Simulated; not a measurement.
# States layer by layer in B/Nb(110)

The density of states of B/Nb(110), projected onto the atoms of each layer (PBE, 6 × 6 k-points in the plane). Symbols along the top name the layers, the dashed line is the Fermi level. The brightest or darkest 1 % of values share one colour.

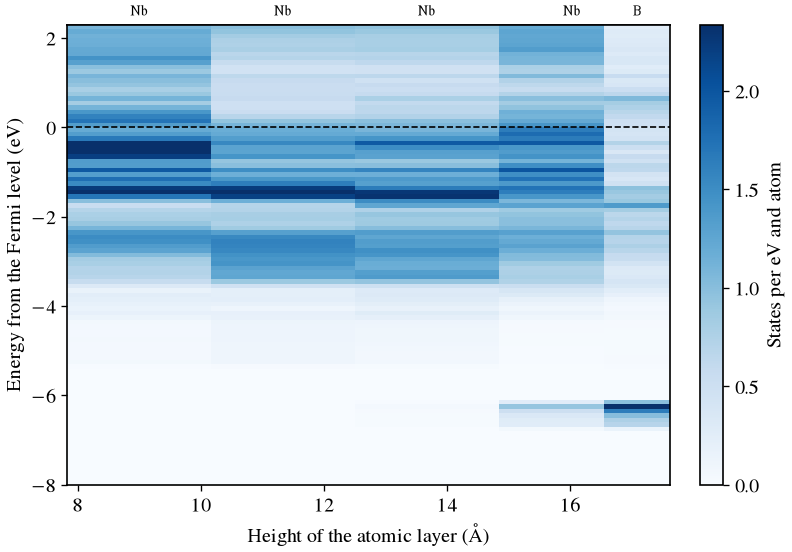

Within 1 eV of the Fermi level the Nb layer at 9.0 Å has the most states, 1.51 per eV and atom, and the B layer at 17.1 Å (one atom a cell, where full layers have four) the fewest, 0.58. There is one B atom to 30.8 Å² of surface. B sits on the upper face alone, in hollows; whether it would rather sit elsewhere isn't told here. The lower face is bare. Only some of the empty bands were computed, so the map stops below the last of them and may lack states near its top.

Measured cost: 9.4 min on 4 threads of Arm Neoverse V1, shared host (relaxation of atoms and DOS, PBE, Nb16B, 17 atoms, k-mesh 6×6×1, cutoff 420 eV).
